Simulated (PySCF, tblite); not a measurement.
# C₃H₃N: protonation, NMR shifts, electronic excitations, part 2 of 3

tblite 0.8.0 and PySCF 2.14.0. Atoms count from 0. The steps go on from the part before.

## 9. Geometry optimisation at PBE0-D3(BJ)/def2-SVP

This step treats C₃H₄N+, `C=CC#[NH+]`.

The job: settings as JSON, then the geometry in Å.

```
{"job": {"xc": "PBE0", "basis": "def2-SVP", "d3": "d3bj", "grid": 1, "kind": "geom"}, "charge": 1, "multiplicity": 1}
C     -1.090187     0.234376     0.022104
C      0.054504    -0.455267    -0.087103
C      1.293294     0.128980    -0.202518
N      2.347869     0.581311    -0.299248
H     -1.117215     1.313653     0.026577
H     -2.033367    -0.282275     0.111270
H      0.078631    -1.542920    -0.090703
H      3.269374     0.965029    -0.387431
```

What it wrote:

```text
step   0  E = -170.81353713  max force = 0.022345
step   1  E = -170.81505996  max force = 0.004142
step   2  E = -170.81507971  max force = 0.000321
step   3  E = -170.81508052  max force = 0.000200
optimisation converged
```

It took 6 s on 1 thread of Intel Xeon Platinum 8375C at 2.90GHz, shared host.

Relaxation path:

| step | energy from step 0 (eV) | largest force component (eV/Å) |
| --- | --- | --- |
| 0 | 0.0000 | 1.1490 |
| 1 | -0.0414 | 0.2130 |
| 2 | -0.0420 | 0.0165 |
| 3 | -0.0420 | 0.0103 |

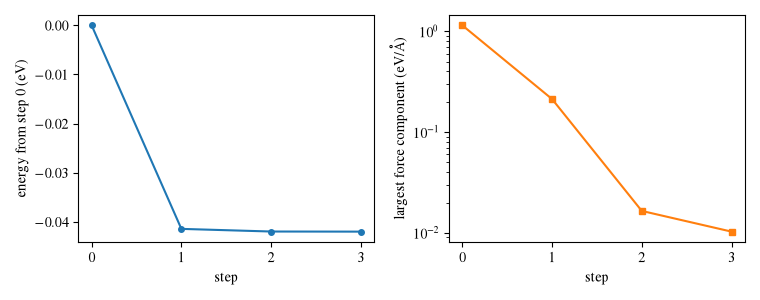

Energy and largest force along the relaxation.

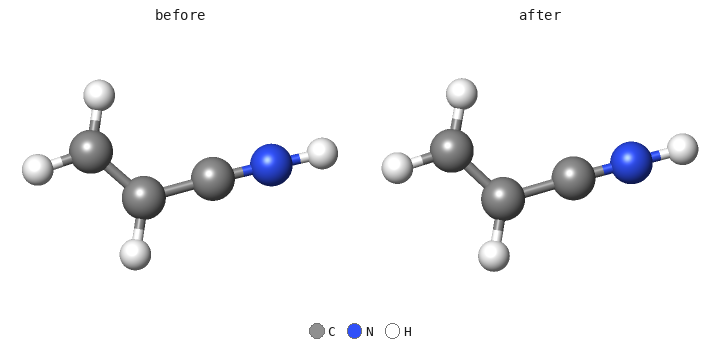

The geometry before (left) and after (right).

Distances of close pairs at the start and the end, largest changes first:

```csv
bond,before (Å),after (Å),change (Å)
C1–C2,1.375,1.407,+0.032
C0–H5,1.079,1.094,+0.015
C0–H4,1.080,1.094,+0.014
N3–H7,1.002,1.015,+0.013
C1–H6,1.088,1.097,+0.009
C0–C1,1.341,1.347,+0.006
C2–N3,1.152,1.151,-0.001
```

The next job starts from the end point, and lists it.

```
                         at the end point                 value
  point group (found at 0.08 Å tolerance)                    Cs
rotational constants (GHz, main isotopes)  47.408, 4.730, 4.301
```

## 10. Harmonic vibrations (C₃H₄N+): PBE0-D3(BJ)/def2-SVP

The job: settings as JSON, then the geometry in Å.

```
{"job": {"xc": "PBE0", "basis": "def2-SVP", "d3": "d3bj", "grid": 2, "kind": "hessian"}, "charge": 1, "multiplicity": 1}
C     -1.080378     0.233567     0.030929
C      0.044187    -0.498098    -0.087890
C      1.302257     0.120198    -0.208498
N      2.342716     0.601833    -0.308689
H     -1.074455     1.327480     0.038560
H     -2.046583    -0.270857     0.123774
H      0.055702    -1.594671    -0.097350
H      3.261096     1.025968    -0.395930
```

What it wrote:

```text
coarse grid: 6800 points
cycle   1  E = -170.7709820663  dE =  7.813e-01  |g| = 2.690e-01  |ddm| = 3.018e+00
cycle   2  E = -170.7564607909  dE =  1.452e-02  |g| = 3.737e-01  |ddm| = 6.862e-01
cycle   3  E = -170.7921541989  dE = -3.569e-02  |g| = 7.732e-02  |ddm| = 3.632e-01
cycle   4  E = -170.7931617505  dE = -1.008e-03  |g| = 4.117e-02  |ddm| = 7.637e-02
cycle   5  E = -170.7935420633  dE = -3.803e-04  |g| = 1.087e-02  |ddm| = 3.505e-02
cycle   6  E = -170.7935675740  dE = -2.551e-05  |g| = 3.965e-03  |ddm| = 1.147e-02
cycle   7  E = -170.7935715625  dE = -3.988e-06  |g| = 5.347e-04  |ddm| = 3.469e-03
final grid: 66104 points
cycle   8  E = -170.8150984684  dE = -1.312e-05  |g| = 4.275e-03  |ddm| = 1.806e-02
cycle   9  E = -170.8150997883  dE = -1.320e-06  |g| = 3.744e-03  |ddm| = 7.374e-03
cycle  10  E = -170.8151035236  dE = -3.735e-06  |g| = 7.587e-04  |ddm| = 3.550e-03
cycle  11  E = -170.8151036469  dE = -1.234e-07  |g| = 2.246e-04  |ddm| = 6.166e-04
cycle  12  E = -170.8151036574  dE = -1.046e-08  |g| = 5.541e-05  |ddm| = 1.860e-04
cycle  13  E = -170.8151036581  dE = -7.147e-10  |g| = 4.900e-06  |ddm| = 4.799e-05
cycle  14  E = -170.8151036581  dE = -4.832e-12  |g| = 1.767e-06  |ddm| = 8.597e-06
converged SCF energy = -170.8151036581

mode    cm-1
  1     220.4
  2     355.4
  3     519.6
  4     591.6
  5     674.1
  6     695.3
  7     909.9
  8     960.0
  9    1063.9
 10    1093.4
 11    1280.2
 12    1422.0
 13    1664.8
 14    2394.8
 15    3181.3
 16    3199.5
 17    3298.8
 18    3712.3
ZPE 162.916  H(298)-E 177.212  G(298)-E 94.256 kJ/mol  S 278.24 J/(mol K)
```

It took 49 s on 1 thread of Intel Xeon Platinum 8375C at 2.90GHz, shared host; peak memory 1.1 GiB.

Zero-point energy 162.92 kJ/mol (xTB gave 153.51).

## 11. Single point (C3H4N+): wB97X-D3(BJ)/def2-TZVP

Geometry: PBE0-D3(BJ)/def2-SVP.

The job, as its differences from that of step 10:

```diff
@@ -1,2 +1,2 @@
-{"job": {"xc": "PBE0", "basis": "def2-SVP", "d3": "d3bj", "grid": 2, "kind": "hessian"}, "charge": 1, "multiplicity": 1}
+{"job": {"kind": "sp", "xc": "wB97X", "basis": "def2-TZVP", "d3": "d3bj", "grid": 2}, "charge": 1, "multiplicity": 1}
 C     -1.080378     0.233567     0.030929
```

What it wrote:

```text
coarse grid: 6800 points
cycle   1  E = -171.2428995197  dE =  9.308e-01  |g| = 3.642e-01  |ddm| = 2.140e+00
cycle   2  E = -171.2659726747  dE = -2.307e-02  |g| = 3.116e-01  |ddm| = 4.927e-01
cycle   3  E = -171.2846855951  dE = -1.871e-02  |g| = 9.767e-02  |ddm| = 1.816e-01
cycle   4  E = -171.2864847622  dE = -1.799e-03  |g| = 2.890e-02  |ddm| = 6.802e-02
cycle   5  E = -171.2866692704  dE = -1.845e-04  |g| = 8.307e-03  |ddm| = 2.619e-02
cycle   6  E = -171.2866869774  dE = -1.771e-05  |g| = 2.139e-03  |ddm| = 7.708e-03
cycle   7  E = -171.2866898237  dE = -2.846e-06  |g| = 9.762e-04  |ddm| = 3.286e-03
final grid: 66104 points
cycle   8  E = -171.2735186064  dE = -2.587e-05  |g| = 1.740e-03  |ddm| = 4.143e-02
cycle   9  E = -171.2735191723  dE = -5.658e-07  |g| = 1.015e-03  |ddm| = 3.080e-03
cycle  10  E = -171.2735193811  dE = -2.089e-07  |g| = 4.642e-04  |ddm| = 7.355e-04
cycle  11  E = -171.2735194269  dE = -4.581e-08  |g| = 1.861e-04  |ddm| = 3.050e-04
cycle  12  E = -171.2735194367  dE = -9.787e-09  |g| = 4.011e-05  |ddm| = 1.502e-04
converged SCF energy = -171.2735194367
```

Wall time 3.8 s (1 thread of Intel Xeon Platinum 8375C at 2.90GHz, shared host).

## 12. Single point (C₃H₃N): wB97X-D3(BJ)/def2-TZVP in acetone

Geometry: PBE0-D3(BJ)/def2-SVP.

The job: settings as JSON, then the geometry in Å.

```
{"job": {"kind": "sp", "xc": "wB97X", "basis": "def2-TZVP", "d3": "d3bj", "grid": 2, "solvent": "acetone"}, "charge": 0, "multiplicity": 1}
C     -1.026216     0.252331    -0.013764
C      0.100059    -0.469412    -0.047852
C      1.401831     0.112546     0.044956
N      2.464863     0.569887     0.119234
H     -1.006365     1.340003     0.088354
H     -2.000050    -0.236549    -0.088307
H      0.071078    -1.558983    -0.150278
```

What it wrote:

```text
final grid: 60736 points
cycle   1  E = -170.9688697516  dE = -1.227e-03  |g| = 5.032e-02  |ddm| = 1.492e-01
cycle   2  E = -170.9686861773  dE =  1.836e-04  |g| = 6.171e-02  |ddm| = 7.636e-02
cycle   3  E = -170.9694558345  dE = -7.697e-04  |g| = 6.462e-03  |ddm| = 3.489e-02
cycle   4  E = -170.9694766969  dE = -2.086e-05  |g| = 3.178e-03  |ddm| = 1.976e-02
cycle   5  E = -170.9694799662  dE = -3.269e-06  |g| = 4.221e-04  |ddm| = 7.334e-03
cycle   6  E = -170.9694801705  dE = -2.043e-07  |g| = 2.461e-04  |ddm| = 2.512e-03
cycle   7  E = -170.9694802143  dE = -4.385e-08  |g| = 6.085e-05  |ddm| = 8.805e-04
cycle   8  E = -170.9694802177  dE = -3.386e-09  |g| = 1.423e-05  |ddm| = 1.613e-04
converged SCF energy = -170.9694802177
```

Run time: 3.4 s. Hardware: 1 thread of Intel Xeon Platinum 8375C at 2.90GHz, shared host.

## 13. Single point (C3H4N+): wB97X-D3(BJ)/def2-TZVP in acetone

Geometry: PBE0-D3(BJ)/def2-SVP.

The job: settings as JSON, then the geometry in Å.

```
{"job": {"kind": "sp", "xc": "wB97X", "basis": "def2-TZVP", "d3": "d3bj", "grid": 2, "solvent": "acetone"}, "charge": 1, "multiplicity": 1}
C     -1.080378     0.233567     0.030929
C      0.044187    -0.498098    -0.087890
C      1.302257     0.120198    -0.208498
N      2.342716     0.601833    -0.308689
H     -1.074455     1.327480     0.038560
H     -2.046583    -0.270857     0.123774
H      0.055702    -1.594671    -0.097350
H      3.261096     1.025968    -0.395930
```

What it wrote:

```text
final grid: 66104 points
cycle   1  E = -171.3685312437  dE = -4.840e-04  |g| = 1.680e-02  |ddm| = 1.183e-01
cycle   2  E = -171.3685712132  dE = -3.997e-05  |g| = 1.528e-02  |ddm| = 2.943e-02
cycle   3  E = -171.3686218815  dE = -5.067e-05  |g| = 3.825e-03  |ddm| = 8.834e-03
cycle   4  E = -171.3686277243  dE = -5.843e-06  |g| = 1.910e-03  |ddm| = 5.891e-03
cycle   5  E = -171.3686290777  dE = -1.353e-06  |g| = 3.525e-04  |ddm| = 2.260e-03
cycle   6  E = -171.3686292194  dE = -1.417e-07  |g| = 1.626e-04  |ddm| = 8.067e-04
cycle   7  E = -171.3686292396  dE = -2.016e-08  |g| = 4.717e-05  |ddm| = 3.873e-04
cycle   8  E = -171.3686292407  dE = -1.117e-09  |g| = 1.185e-05  |ddm| = 6.929e-05
converged SCF energy = -171.3686292407
```

It took 4 s on 1 thread of Intel Xeon Platinum 8375C at 2.90GHz, shared host.

## 14. Protonation: wB97X-D3(BJ)/def2-TZVP

This step combines the energies above: geometries from PBE0-D3(BJ)/def2-SVP, zero-point and thermal terms from PBE0-D3(BJ)/def2-SVP.

The job: settings as JSON, then the geometry in Å.

```
{"job": {"kind": "pa", "geom": {"xc": "PBE0", "basis": "def2-SVP", "d3": "d3bj", "grid": 1}, "hess": 1, "level": {"xc": "wB97X", "basis": "def2-TZVP", "d3": "d3bj", "solvents": ["acetone"]}}, "charge": 0, "multiplicity": 1}
C     -1.026216     0.252331    -0.013764
C      0.100059    -0.469412    -0.047852
C      1.401831     0.112546     0.044956
N      2.464863     0.569887     0.119234
H     -1.006365     1.340003     0.088354
H     -2.000050    -0.236549    -0.088307
H      0.071078    -1.558983    -0.150278
```

Output (the driver's rows laid out field by field):

```text
protonation site by site, wB97X-D3(BJ)/def2-TZVP // PBE0-D3(BJ)/def2-SVP

row 1
  formula                 C3H4N
  charge                  1
  multiplicity            1
  smiles                  C=CC#[NH+]
  kept                    yes
  pieces                  1
  point_group             Cs
  atom                    3
  element                 N
  electronic              823.44
  enthalpy                799.56
  free_energy             768.59
  solution                acetone 993.12
  share_gas               1.0
  share_solution          acetone 1.0
```

Wall time 2 min (1 thread of Intel Xeon Platinum 8375C at 2.90GHz, shared host).

Energy given off on adding a proton (kJ/mol, gas phase, 298 K for the thermal columns):

```
site     product  electronic  enthalpy  free energy
  N3  C=CC#[NH+]       823.4     799.6        768.6
```

Free energies in a continuum (kJ/mol, same sign; the bare proton is left unsolvated, so these are no solution acidities or basicities): acetone: N3 993.1.

## 15. NMR shifts: GIAO PBE0/pcSseg-1

The job: settings as JSON, then the geometry in Å.

```
{"job": {"kind": "nmr", "xc": "PBE0", "basis": "pcSseg-1", "pop": false}, "charge": 0, "multiplicity": 1}
C     -1.026216     0.252331    -0.013764
C      0.100059    -0.469412    -0.047852
C      1.401831     0.112546     0.044956
N      2.464863     0.569887     0.119234
H     -1.006365     1.340003     0.088354
H     -2.000050    -0.236549    -0.088307
H      0.071078    -1.558983    -0.150278
```

With the program's defaults for keys left out, this is: GIAO PBE0/pcSseg-1 NMR shielding, non-relativistic, gas phase.

What it wrote:

```text
coarse grid: 6184 points
cycle   1  E = -170.5421301415  dE =  4.122e-01  |g| = 3.796e-01  |ddm| = 2.433e+00
cycle   2  E = -170.4142616836  dE =  1.279e-01  |g| = 8.554e-01  |ddm| = 9.849e-01
cycle   3  E = -170.5783837017  dE = -1.641e-01  |g| = 7.064e-02  |ddm| = 6.545e-01
cycle   4  E = -170.5795136772  dE = -1.130e-03  |g| = 2.538e-02  |ddm| = 6.664e-02
cycle   5  E = -170.5796646880  dE = -1.510e-04  |g| = 7.611e-03  |ddm| = 2.579e-02
cycle   6  E = -170.5796801093  dE = -1.542e-05  |g| = 2.214e-03  |ddm| = 7.829e-03
cycle   7  E = -170.5796812148  dE = -1.105e-06  |g| = 7.465e-04  |ddm| = 1.874e-03
final grid: 60736 points
cycle   8  E = -170.6026866561  dE = -1.181e-05  |g| = 4.471e-03  |ddm| = 1.571e-02
cycle   9  E = -170.6026870802  dE = -4.242e-07  |g| = 4.402e-03  |ddm| = 7.156e-03
cycle  10  E = -170.6026916953  dE = -4.615e-06  |g| = 8.708e-04  |ddm| = 3.451e-03
cycle  11  E = -170.6026918571  dE = -1.618e-07  |g| = 2.617e-04  |ddm| = 6.516e-04
cycle  12  E = -170.6026918714  dE = -1.428e-08  |g| = 8.561e-05  |ddm| = 2.276e-04
cycle  13  E = -170.6026918728  dE = -1.385e-09  |g| = 3.291e-05  |ddm| = 7.453e-05
cycle  14  E = -170.6026918730  dE = -2.880e-10  |g| = 4.549e-06  |ddm| = 2.823e-05
converged SCF energy = -170.6026918730

GIAO shielding tensors (ppm)
atom      isotropic    diamagn.    paramagn.     s11        s22        s33       span
  0 C       37.708     253.596    -215.888    -95.299     41.999    166.424    261.723
  1 C       67.730     255.593    -187.862    -48.110     89.846    161.455    209.565
  2 C       62.597     259.763    -197.166    -54.682    -50.784    293.257    347.940
  3 N      -59.907     339.189    -399.095   -212.130   -199.828    232.238    444.369
  4 H       24.832      29.594      -4.761     20.729     24.902     28.866      8.138
  5 H       25.006      28.939      -3.933     21.723     25.103     28.191      6.468
  6 H       25.630      28.889      -3.258     23.217     25.699     27.976      4.759
```

Run time: 3 s. Hardware: 1 thread of Intel Xeon Platinum 8375C at 2.90GHz, shared host.

The references, computed at this level on geometries of the same kind, shield at (ppm): $^{1}$H TMS 31.27, $^{13}$C TMS 184.4, $^{15}$N NH3 265.7. Their shielding less the atom's gives the shift. The references are single molecules in the gas phase, so shifts against H2O, NH3, PH3, H3PO4 or CFCl3 are not on the usual liquid scales and can be off by tens of ppm.

```
atoms                         environment  σ (ppm)  δ (ppm)  δ scaled to CDCl3
   C0                terminal =CH2 carbon     37.7    146.7              141.9
   C2                      nitrile carbon     62.6    121.8              117.8
   C1                           alkene CH     67.7    116.7              112.8
   H4  hydrogen on a terminal =CH2 carbon    24.83     6.43               6.31
   H5  hydrogen on a terminal =CH2 carbon    25.01     6.26               6.15
   H6            hydrogen on an alkene CH    25.63     5.64               5.56
   N3                    nitrile nitrogen    -59.9    325.6                  –
```

The scaled column applies a straight-line fit of computed shieldings to shifts measured in CDCl3 (root-mean-square error 0.21 ppm for H, 2.0 ppm for C).

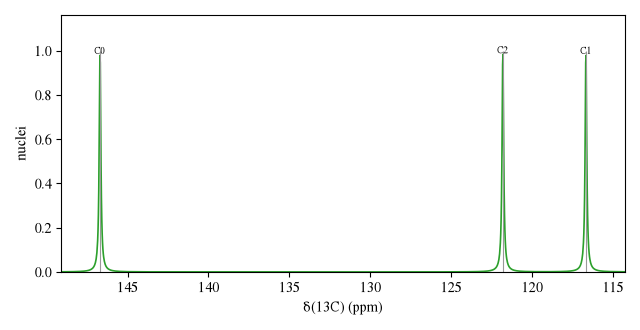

$^{13}$C lines at the computed shifts, without couplings. Lines are broadened to a width of 0.12 ppm (Lorentzian).

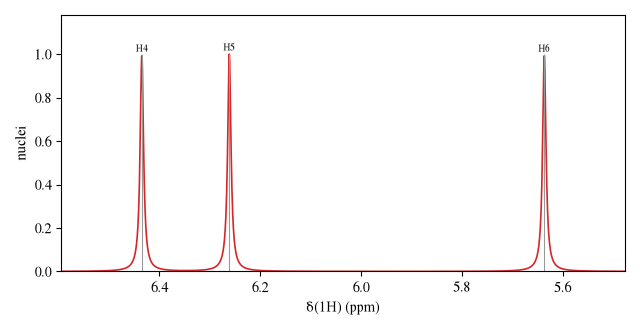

$^{1}$H lines at the computed shifts, without couplings. Lines are broadened to a width of 0.01 ppm (Lorentzian).

(Continued in part 3 of 3.)
